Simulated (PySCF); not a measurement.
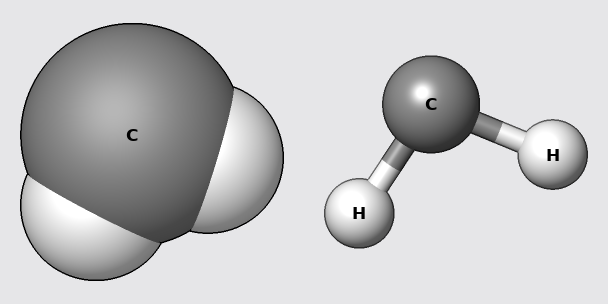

Two views of one molecule.

The geometry was computed by an optimisation with PBE0-D3(BJ)/def2-SVP. No frequency run is at hand to confirm it as a minimum.

What does the picture show?

Formula CH₂. SMILES: `[CH2]`. This geometry has C2v symmetry. Coordination: 1 C bent.

The singlet of CH2 was imposed, and no run here tests it against higher spins, which may well lie lower.

Timing: the PBE0-D3(BJ)/def2-SVP geometry optimisation behind this (3 atoms in its input) took 0.6 s (wall time) on one thread (processor not recorded).
